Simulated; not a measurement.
# Dielectric response of Li2O (111) films, part 3 of 4

Wanted: ε of antifluorite Li2O (111) by finite fields on slabs, and the band edges against the vacuum where run.

Plane-wave DFT, PBE, built-in PAW (the session's first sound run).

So far, gap on the k-mesh (eV): step 2 (relaxation, 6 atoms, units 2) 2.88; step 6 (relaxing in the field, 6 atoms, field 0.05 V/Å) 2.86; step 7 (relaxing in the field, 6 atoms, field -0.05 V/Å) 2.86; step 9 (relaxing the slab, 9 atoms, units 3) 2.97; step 10 (atoms held, 9 atoms, units 3, field 0.1 V/Å) 2.70.

**11. Atoms held, 9 atoms, units 3, field -0.1 V/Å**

input.yaml reads:

```yaml
crystal:
  lattice:
    - [3.2668333279, -2.9e-09, 0.0]
    - [-1.6334166614, 2.8291606533, 0.0]
    - [0.0, 0.0, 24.6683956091]
  atoms:
    - { symbol: Li, position: [0.6666666667, 0.3333333333, 0.3661666908] }
    - { symbol: O, position: [0.3333333333, 0.6666666667, 0.3912824692] }
    - { symbol: Li, position: [0.0, 0.0, 0.418644168] }
    - { symbol: Li, position: [0.3333333333, 0.6666666667, 0.472951338] }
    - { symbol: O, position: [0.0, 0.0, 0.4999999989] }
    - { symbol: Li, position: [0.6666666667, 0.3333333333, 0.5270486641] }
    - { symbol: Li, position: [0.0, 0.0, 0.5813558333] }
    - { symbol: O, position: [0.6666666667, 0.3333333333, 0.6087175282] }
    - { symbol: Li, position: [0.3333333333, 0.6666666667, 0.6338333095] }
kpoints:
  mp_grid: { grid: [12, 12, 1] }
hamiltonian:
  xc: pbe
scf:
  occupations: { method: fixed }
  convergence: { dr2_threshold: 1.0e-10 }
efield:
  axis: 3
  dipole_correction: true
  ramp_position: 0.97
  ramp_width: 0.06
  amplitude: -0.1
output:
  write_potential: true
  write_density: true
  volumetric_format: npy
```

On the command line:

```sh
dft run input.yaml --threads 4 --pin off --max-ram 8192MiB --backend cpu --events-out ev --progress --plain --runs-dir out
```

Numbers of over 12 decimals in the logs are rounded to 6 here.

Output:

```text
[...]
Crystal: 9 atoms, lattice volume = 227.995 Å³
Basis set: ecut = 420 eV, 4547 PW (Γ)
Bands: 27, of which v1, the nominal top of the filled ones, is band 18 counted from 1 (17 counted from 0)
Symmetry: 6 space group operations
k-points: 19 of 144 (time reversal used)
[...]
k-point 0: bands = [... 14 lower, -1.8481, -1.8481, -1.6764, -1.6764, 1.0262, 1.5406, 2.0661, 3.1185, ... 5 higher]
  k-point 1: bands = [... 14 lower, -1.9553, -1.8969, -1.8187, -1.7146, 1.1468, 1.6588, 2.1948, 3.2437, ... 5 higher]
  k-point 2: bands = [... 14 lower, -2.2189, -2.0311, -2.0155, -1.8189, 1.5018, 2.0063, 2.5782, 3.6163, ... 5 higher]
  k-point 18: bands = [... 14 lower, -2.8836, -2.7099, -2.4503, -2.2898, 5.4666, 5.5899, 6.0674, 6.3941, ... 5 higher]
[key lines of the parts left out:]
SCF converged after 14 iterations
Free energy (F): -2938.973239 eV
Fermi energy:    -1.676419 eV
Dipole field:    D = -0.026451 V/Å  (p = -0.033328 e·Å, saw-weighted, corrected)
```

Run time: 4.6 s. Hardware: 4 threads of Arm Neoverse V1, shared host; peak memory 0.51 GiB; 18 s of CPU time.

The dipole is -0.0333 e·Å, and the gap on the mesh 2.703 eV.

**12. Response with the atoms held, 9 atoms, units 3**

This step: plane-wave DFT, PBE, built-in PAW; response to a field along the normal, atoms held.

Local field over the applied field, running mean. From the potentials at -0.1 and 0.1 V/Å; running mean over 2.667 Å, taken twice. The local field over applied field by z:

```csv
z (Å),local field over applied field
5,0.988
6,0.943
7,0.809
8,0.583
9,0.378
10,0.294
11,0.308
12,0.325
13,0.322
14,0.299
15,0.309
16,0.434
17,0.663
18,0.865
19,0.965
20,0.993
```

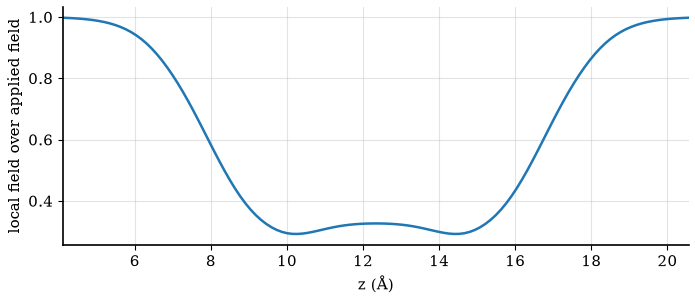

Local field over applied field, plotted against z.

The induced dipole is that of a conductor 6.53 Å thick.

**13. Field on, atoms free, 9 atoms, units 3, field 0.05 V/Å**

This step: plane-wave DFT, PBE, built-in PAW.

The same pair of relaxations in the field for this thickness.

Edit input.yaml of step 11 so:

```diff
@@ -27,3 +27,6 @@
   ramp_width: 0.06
-  amplitude: -0.1
+  amplitude: 0.05
+relax:
+  f_tol: 0.0006
+  max_steps: 70
 output:
```

Output:

```text
[...]
Crystal: 9 atoms, lattice volume = 227.995 Å³
Basis set: ecut = 420 eV, 4547 PW (Γ), exchange–correlation on 48×48×360 points (8 copies of the dense FFT grid, shifted against one another)
Bands: 27, of which v1, the nominal top of the filled ones, is band 18 counted from 1 (17 counted from 0)
Symmetry: 6 space group operations
k-points: 19 of 144 (time reversal used)
[...]
- { symbol: O, position: [0.333333, 0.666667, 0.391205] }
    - { symbol: Li, position: [0, 0, 0.418655] }
    - { symbol: Li, position: [0.333333, 0.666667, 0.472973] }
    - { symbol: O, position: [0, 0, 0.499927] }
    - { symbol: Li, position: [0.666667, 0.333333, 0.527075] }
    - { symbol: Li, position: [0, 0, 0.581379] }
    - { symbol: O, position: [0.666667, 0.333333, 0.608653] }
    - { symbol: Li, position: [0.333333, 0.666667, 0.633909] }
[key lines of the parts left out:]
SCF converged after 5 iterations
Free energy (F): -2938.972018 eV
Fermi energy:    -1.709859 eV
Dipole field:    D = 0.016775 V/Å  (p = 0.021136 e·Å, saw-weighted, corrected)
```

It took 9.3 s on 4 threads; peak memory 0.51 GiB.

No atom moved by 0.005 Å in the relaxation.

The relaxation took 4 steps and lowered the energy by 1.1e-4 eV; the largest force on the free atoms ends at 2.1e-4 eV/Å.

The dipole is 0.0211 e·Å, and the gap on the mesh 2.912 eV.

**14. Field on, atoms free, 9 atoms, units 3, field -0.05 V/Å**

The opposite sign, again from the field-free geometry; the difference of the two cancels what relaxes without a field.

Edit input.yaml of step 13 so:

```diff
@@ -27,3 +27,3 @@
   ramp_width: 0.06
-  amplitude: 0.05
+  amplitude: -0.05
 relax:
```

Output:

```text
[...]
Crystal: 9 atoms, lattice volume = 227.995 Å³
Basis set: ecut = 420 eV, 4547 PW (Γ), exchange–correlation on 48×48×360 points (8 copies of the dense FFT grid, shifted against one another)
Bands: 27, of which v1, the nominal top of the filled ones, is band 18 counted from 1 (17 counted from 0)
Symmetry: 6 space group operations
k-points: 19 of 144 (time reversal used)
[...]
- { symbol: O, position: [0.333333, 0.666667, 0.391347] }
    - { symbol: Li, position: [0, 0, 0.418621] }
    - { symbol: Li, position: [0.333333, 0.666667, 0.472925] }
    - { symbol: O, position: [0, 0, 0.500073] }
    - { symbol: Li, position: [0.666667, 0.333333, 0.527027] }
    - { symbol: Li, position: [0, 0, 0.581345] }
    - { symbol: O, position: [0.666667, 0.333333, 0.608795] }
    - { symbol: Li, position: [0.333333, 0.666667, 0.633776] }
[key lines of the parts left out:]
SCF converged after 5 iterations
Free energy (F): -2938.972018 eV
Fermi energy:    -1.709859 eV
Dipole field:    D = -0.016775 V/Å  (p = -0.021136 e·Å, saw-weighted, corrected)
```

Run time: 9.3 s. Hardware: 4 threads; peak memory 0.51 GiB.

No atom moved by 0.005 Å in the relaxation.

The relaxation took 4 steps and lowered the energy by 1.1e-4 eV; the largest force on the free atoms ends at 2.1e-4 eV/Å.

The dipole is -0.0211 e·Å, and the gap on the mesh 2.912 eV.

**15. Response with the atoms relaxed, 9 atoms, units 3**

This step: plane-wave DFT, PBE, built-in PAW; response to a field along the normal, atoms relaxed.

Local field over the applied field, running mean. From the potentials at -0.05 and 0.05 V/Å; running mean over 2.667 Å, taken twice. The local field over applied field by z:

```csv
z (Å),local field over applied field
5,0.990
6,0.956
7,0.750
8,0.482
9,0.180
10,0.110
11,0.107
12,0.135
13,0.132
14,0.0942
15,0.134
16,0.260
17,0.587
18,0.839
19,0.972
20,0.995
```

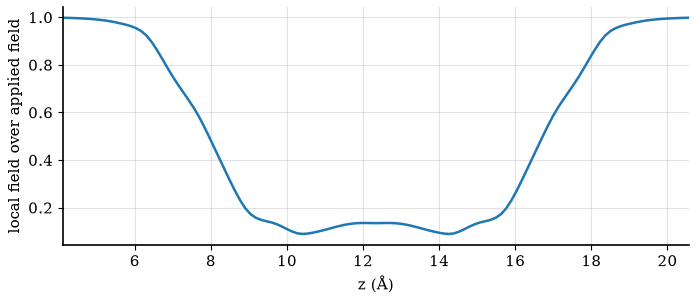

Local field over applied field against z.

The induced dipole is that of a conductor 8.28 Å thick.

**16. Relaxation, 15 atoms, units 5**

This step: plane-wave DFT, PBE, built-in PAW.

System of this step: Li2O (111), 5 units. The cell holds 15 atoms: 10 Li and 5 O. Cell: a = 3.267 Å, b = 3.267 Å, c = 30.003 Å, α = 90.0°, β = 90.0°, γ = 120.0°. It derives from Li2O (antifluorite Li2O). Vacuum lies along c.

The next thickness, treated alike, so that differences show the interior and the faces cancel.

input.yaml reads:

```yaml
crystal:
  lattice:
    - [3.26683333, 0.0, 0.0]
    - [-1.63341666, 2.82916065, 0.0]
    - [0.0, 0.0, 30.0031120965]
  atoms:
    - { symbol: Li, position: [0.66666667, 0.33333333, 0.2999688823] }
    - { symbol: O, position: [0.33333333, 0.66666667, 0.322194562] }
    - { symbol: Li, position: [0.0, 0.0, 0.3444202418] }
    - { symbol: Li, position: [0.33333333, 0.66666667, 0.3888716013] }
    - { symbol: O, position: [0.0, 0.0, 0.411097281] }
    - { symbol: Li, position: [0.66666667, 0.33333333, 0.4333229608] }
    - { symbol: Li, position: [0.0, 0.0, 0.4777743203] }
    - { symbol: O, position: [0.66666667, 0.33333333, 0.5] }
    - { symbol: Li, position: [0.33333333, 0.66666667, 0.5222256797] }
    - { symbol: Li, position: [0.66666667, 0.33333333, 0.5666770392] }
    - { symbol: O, position: [0.33333333, 0.66666667, 0.588902719] }
    - { symbol: Li, position: [0.0, 0.0, 0.6111283987] }
    - { symbol: Li, position: [0.33333333, 0.66666667, 0.6555797582] }
    - { symbol: O, position: [0.0, 0.0, 0.677805438] }
    - { symbol: Li, position: [0.66666667, 0.33333333, 0.7000311177] }
kpoints:
  mp_grid: { grid: [12, 12, 1] }
hamiltonian:
  xc: pbe
scf:
  occupations: { method: fixed }
  convergence: { dr2_threshold: 1.0e-09 }
efield:
  axis: 3
  dipole_correction: true
  ramp_position: 0.97
  ramp_width: 0.06
relax:
  f_tol: 0.003
  max_steps: 100
output:
  eigenvalues: true
  dos: { projected: true, e_range: [-7, 7] }
  write_potential: true
  write_density: true
  volumetric_format: npy
checkpoint:
  write: rel5.run
  compress: false
  write_wavefunctions: false
```

Output:

```text
[...]
Crystal: 15 atoms, lattice volume = 277.301 Å³
Basis set: ecut = 420 eV, 5537 PW (Γ), exchange–correlation on 48×48×432 points (8 copies of the dense FFT grid, shifted against one another)
Bands: 45, of which v1, the nominal top of the filled ones, is band 30 counted from 1 (29 counted from 0)
Symmetry: 6 space group operations
[...]
- { symbol: Li, position: [0.666667, 0.333333, 0.566821] }
    - { symbol: O, position: [0.333333, 0.666667, 0.589069] }
    - { symbol: Li, position: [0, -1.4204524495747989e-19, 0.611309] }
    - { symbol: Li, position: [0.333333, 0.666667, 0.655944] }
    - { symbol: O, position: [1.254492032879151e-19, -5.017968143056244e-19, 0.678445] }
    - { symbol: Li, position: [0.666667, 0.333333, 0.699096] }
[key lines of the parts left out:]
SCF converged after 9 iterations
Free energy (F): -4898.697006 eV
Fermi energy:    -0.888456 eV
Dipole field:    D = 0.000000 V/Å  (p = 0.000000 e·Å, saw-weighted, corrected)
Work function:   Φ+ = 3.9470 eV   Φ− = 3.9470 eV
```

The job ended after 35 s (4 threads; peak memory 0.7 GiB).

Step by step:

```csv
step,energy less that of the first step (eV),largest force component (eV/Å)
1,0.0000,0.2442
2,-0.0091,0.0776
3,-0.0105,0.0163
4,-0.0106,0.0030
```

The run keeps the 6 symmetry operations that it works with, so distortions that break them were not tested.

The atoms that moved most (Å):

```csv
atom,dx,dy,dz,length
Li1,0.000,0.000,0.028,0.028
Li15,0.000,0.000,-0.028,0.028
O14,0.000,0.000,0.019,0.019
O2,0.000,0.000,-0.019,0.019
Li13,0.000,0.000,0.011,0.011
Li3,0.000,0.000,-0.011,0.011
Li4,0.000,0.000,-0.005,0.005
Li12,0.000,0.000,0.005,0.005
```

The relaxed structure:

```cif
data_structure
_symmetry_space_group_name_H-M 'P 1'
_symmetry_Int_Tables_number 1
_cell_length_a 3.2668
_cell_length_b 3.2668
_cell_length_c 30.0031
_cell_angle_alpha 90.000
_cell_angle_beta 90.000
_cell_angle_gamma 120.000
_cell_volume 277.30
loop_
_atom_site_label
_atom_site_type_symbol
_atom_site_fract_x
_atom_site_fract_y
_atom_site_fract_z
_atom_site_occupancy
Li1 Li 0.66667 0.33333 0.30090 1
O2 O 0.33333 0.66667 0.32156 1
Li3 Li 0.00000 0.00000 0.34406 1
Li4 Li 0.33333 0.66667 0.38869 1
O5 O 0.00000 0.00000 0.41093 1
Li6 Li 0.66667 0.33333 0.43318 1
Li7 Li 0.00000 0.00000 0.47774 1
O8 O 0.66667 0.33333 0.50000 1
Li9 Li 0.33333 0.66667 0.52226 1
Li10 Li 0.66667 0.33333 0.56682 1
O11 O 0.33333 0.66667 0.58907 1
Li12 Li 0.00000 0.00000 0.61131 1
Li13 Li 0.33333 0.66667 0.65594 1
O14 O 0.00000 0.00000 0.67844 1
Li15 Li 0.66667 0.33333 0.69910 1
```

Running mean over 2.667 Å of the planar mean; the ramp of the sawtooth is left out. The electron's electrostatic potential energy less the highest filled level by z:

```csv
z (Å),electron's electrostatic potential energy less the highest filled level (eV)
4,3.95
5,3.95
6,3.93
7,3.78
8,2.19
9,-0.659
10,-1.59
11,-1.59
12,-1.60
13,-1.60
14,-1.60
15,-1.61
16,-1.60
17,-1.60
18,-1.60
19,-1.59
20,-1.59
21,-0.665
22,2.18
23,3.78
24,3.93
25,3.95
26,3.95
```

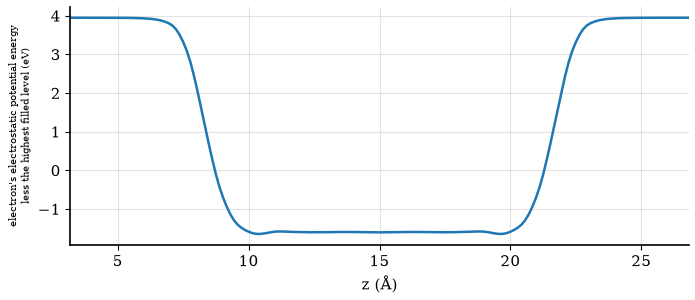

Electron's electrostatic potential energy less the highest filled level against z.

The relaxation took 4 steps and lowered the energy by 0.011 eV; the largest force on the free atoms ends at 0.0030 eV/Å.

The gap is 3.00 eV, with the valence edge 3.95 eV and the conduction edge 0.94 eV under the upper vacuum level.

**17. Atoms held, 15 atoms, units 5, field 0.1 V/Å**

input.yaml reads:

```yaml
crystal:
  lattice:
    - [3.2668333279, -2.9e-09, 0.0]
    - [-1.6334166614, 2.8291606533, 0.0]
    - [0.0, 0.0, 30.0031120965]
  atoms:
    - { symbol: Li, position: [0.6666666667, 0.3333333333, 0.3009044678] }
    - { symbol: O, position: [0.3333333333, 0.6666666667, 0.321555269] }
    - { symbol: Li, position: [0.0, 0.0, 0.3440563292] }
    - { symbol: Li, position: [0.3333333333, 0.6666666667, 0.3886906344] }
    - { symbol: O, position: [0.0, 0.0, 0.4109311181] }
    - { symbol: Li, position: [0.6666666667, 0.3333333333, 0.4331787554] }
    - { symbol: Li, position: [0.0, 0.0, 0.4777399307] }
    - { symbol: O, position: [0.6666666667, 0.3333333333, 0.4999999998] }
    - { symbol: Li, position: [0.3333333333, 0.6666666667, 0.5222600689] }
    - { symbol: Li, position: [0.6666666667, 0.3333333333, 0.5668212443] }
    - { symbol: O, position: [0.3333333333, 0.6666666667, 0.5890688818] }
    - { symbol: Li, position: [0.0, 0.0, 0.6113093656] }
    - { symbol: Li, position: [0.3333333333, 0.6666666667, 0.655943671] }
    - { symbol: O, position: [0.0, 0.0, 0.6784447314] }
    - { symbol: Li, position: [0.6666666667, 0.3333333333, 0.6990955328] }
kpoints:
  mp_grid: { grid: [12, 12, 1] }
hamiltonian:
  xc: pbe
scf:
  occupations: { method: fixed }
  convergence: { dr2_threshold: 1.0e-10 }
efield:
  axis: 3
  dipole_correction: true
  ramp_position: 0.97
  ramp_width: 0.06
  amplitude: 0.1
output:
  write_potential: true
  write_density: true
  volumetric_format: npy
```

Output:

```text
[...]
Crystal: 15 atoms, lattice volume = 277.301 Å³
Basis set: ecut = 420 eV, 5537 PW (Γ)
Bands: 45, of which v1, the nominal top of the filled ones, is band 30 counted from 1 (29 counted from 0)
Symmetry: 6 space group operations
k-points: 19 of 144 (time reversal used)
[...]
k-point 0: bands = [... 26 lower, -0.9678, -0.9678, -0.7616, -0.7616, 1.7647, 2.4556, 2.8281, 3.9291, ... 11 higher]
  k-point 1: bands = [... 26 lower, -1.0671, -1.0060, -0.8944, -0.8006, 1.8844, 2.5748, 2.9564, 4.0583, ... 11 higher]
  k-point 2: bands = [... 26 lower, -1.2570, -1.1125, -1.0611, -0.9063, 2.2381, 2.9239, 3.3383, 4.4399, ... 11 higher]
  k-point 18: bands = [... 26 lower, -1.8043, -1.7965, -1.7087, -1.3722, 6.2002, 6.4885, 6.5163, 6.5761, ... 11 higher]
[key lines of the parts left out:]
SCF converged after 14 iterations
Free energy (F): -4898.699690 eV
Fermi energy:    -0.761596 eV
Dipole field:    D = 0.033458 V/Å  (p = 0.051272 e·Å, saw-weighted, corrected)
```

Wall time 10 s (4 threads); peak memory 0.71 GiB; 41 s of CPU time.

The dipole is 0.0513 e·Å, and the gap on the mesh 2.526 eV.

**18. Single point, 15 atoms, units 5, field -0.1 V/Å**

Edit input.yaml of step 17 so:

```diff
@@ -33,3 +33,3 @@
   ramp_width: 0.06
-  amplitude: 0.1
+  amplitude: -0.1
 output:
```

Output:

```text
[...]
Crystal: 15 atoms, lattice volume = 277.301 Å³
Basis set: ecut = 420 eV, 5537 PW (Γ)
Bands: 45, of which v1, the nominal top of the filled ones, is band 30 counted from 1 (29 counted from 0)
Symmetry: 6 space group operations
k-points: 19 of 144 (time reversal used)
[...]
k-point 0: bands = [... 26 lower, -0.9678, -0.9678, -0.7616, -0.7616, 1.7647, 2.4556, 2.8281, 3.9291, ... 11 higher]
  k-point 1: bands = [... 26 lower, -1.0671, -1.0060, -0.8944, -0.8006, 1.8844, 2.5748, 2.9564, 4.0583, ... 11 higher]
  k-point 2: bands = [... 26 lower, -1.2570, -1.1125, -1.0611, -0.9063, 2.2381, 2.9239, 3.3383, 4.4399, ... 11 higher]
  k-point 18: bands = [... 26 lower, -1.8043, -1.7965, -1.7087, -1.3722, 6.2002, 6.4885, 6.5163, 6.5761, ... 11 higher]
[key lines of the parts left out:]
SCF converged after 14 iterations
Free energy (F): -4898.699690 eV
Fermi energy:    -0.761597 eV
Dipole field:    D = -0.033458 V/Å  (p = -0.051272 e·Å, saw-weighted, corrected)
```

Run time: 11 s. Hardware: 4 threads; peak memory 0.7 GiB.

The dipole is -0.0513 e·Å, and the gap on the mesh 2.526 eV.

**19. Response with the atoms held, 15 atoms, units 5**

This step: plane-wave DFT, PBE, built-in PAW; response to a field along the normal, atoms held.

Local field over the applied field, running mean. From the potentials at -0.1 and 0.1 V/Å; running mean over 2.667 Å, taken twice. Local field over applied field against z:

```csv
z (Å),local field over applied field
6,0.943
8,0.582
10,0.295
12,0.331
14,0.341
16,0.341
18,0.331
20,0.295
22,0.581
24,0.942
```

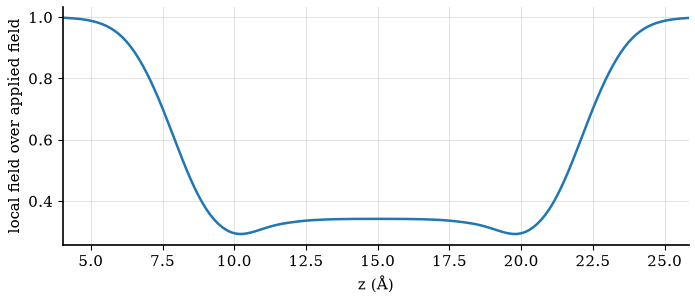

Local field over applied field, plotted against z.

The induced dipole is that of a conductor 10.04 Å thick.

**20. Field on, atoms free, 15 atoms, units 5, field 0.05 V/Å**

This step: plane-wave DFT, PBE, built-in PAW.

The same pair of relaxations in the field for this thickness.

Edit input.yaml of step 18 so:

```diff
@@ -33,3 +33,6 @@
   ramp_width: 0.06
-  amplitude: -0.1
+  amplitude: 0.05
+relax:
+  f_tol: 0.0006
+  max_steps: 70
 output:
```

Output:

```text
[...]
Crystal: 15 atoms, lattice volume = 277.301 Å³
Basis set: ecut = 420 eV, 5537 PW (Γ), exchange–correlation on 48×48×432 points (8 copies of the dense FFT grid, shifted against one another)
Bands: 45, of which v1, the nominal top of the filled ones, is band 30 counted from 1 (29 counted from 0)
Symmetry: 6 space group operations
k-points: 19 of 144 (time reversal used)
[...]
- { symbol: O, position: [0.666667, 0.333333, 0.499942] }
    - { symbol: Li, position: [0.333333, 0.666667, 0.522289] }
    - { symbol: Li, position: [0.666667, 0.333333, 0.566847] }
    - { symbol: O, position: [0.333333, 0.666667, 0.589022] }
    - { symbol: Li, position: [0, 0, 0.611362] }
    - { symbol: Li, position: [0.333333, 0.666667, 0.655995] }
    - { symbol: O, position: [0, 0, 0.678423] }
    - { symbol: Li, position: [0.666667, 0.333333, 0.699189] }
[key lines of the parts left out:]
SCF converged after 5 iterations
Free energy (F): -4898.697836 eV
Fermi energy:    -0.876213 eV
Dipole field:    D = 0.021574 V/Å  (p = 0.033062 e·Å, saw-weighted, corrected)
```

The job ended after 20 s (4 threads; peak memory 0.66 GiB; 80 s of CPU time).

The relaxation took 4 steps and lowered the energy by 1.9e-4 eV; the largest force on the free atoms ends at 3.7e-4 eV/Å.

The dipole is 0.0331 e·Å, and the gap on the mesh 2.895 eV.

**21. Field on, atoms free, 15 atoms, units 5, field -0.05 V/Å**

The opposite sign, again from the field-free geometry; the difference of the two cancels what relaxes without a field.

Edit input.yaml of step 20 so:

```diff
@@ -33,3 +33,3 @@
   ramp_width: 0.06
-  amplitude: 0.05
+  amplitude: -0.05
 relax:
```

Output:

```text
[...]
Crystal: 15 atoms, lattice volume = 277.301 Å³
Basis set: ecut = 420 eV, 5537 PW (Γ), exchange–correlation on 48×48×432 points (8 copies of the dense FFT grid, shifted against one another)
Bands: 45, of which v1, the nominal top of the filled ones, is band 30 counted from 1 (29 counted from 0)
Symmetry: 6 space group operations
k-points: 19 of 144 (time reversal used)
[...]
- { symbol: O, position: [0.666667, 0.333333, 0.500058] }
    - { symbol: Li, position: [0.333333, 0.666667, 0.522246] }
    - { symbol: Li, position: [0.666667, 0.333333, 0.566804] }
    - { symbol: O, position: [0.333333, 0.666667, 0.589137] }
    - { symbol: Li, position: [0, 0, 0.611316] }
    - { symbol: Li, position: [0.333333, 0.666667, 0.655960] }
    - { symbol: O, position: [0, 0, 0.678534] }
    - { symbol: Li, position: [0.666667, 0.333333, 0.699073] }
[key lines of the parts left out:]
SCF converged after 5 iterations
Free energy (F): -4898.697836 eV
Fermi energy:    -0.876214 eV
Dipole field:    D = -0.021574 V/Å  (p = -0.033061 e·Å, saw-weighted, corrected)
```

Run time: 20 s. Hardware: 4 threads; peak memory 0.66 GiB; 80 s of CPU time.

The relaxation took 4 steps and lowered the energy by 1.9e-4 eV; the largest force on the free atoms ends at 3.7e-4 eV/Å.

The dipole is -0.0331 e·Å, and the gap on the mesh 2.895 eV.

(Part 3 of 4 ends here.)

[Logs are printed without paths, hosts, clocks, repeated set-up lines and the standing remarks that a program may print on its own settings, such as how far it seeks lower states.]

[Hosts, paths, dates, database ids (printed as entryN), source tags and the programs' standing remarks are cut or masked in the printed files.]

[Maps of the electrostatic potential energy from the program leave out the sawtooth potential of an applied field or a dipole correction, so their vacuum need not be flat; planar profiles and work functions include it.]
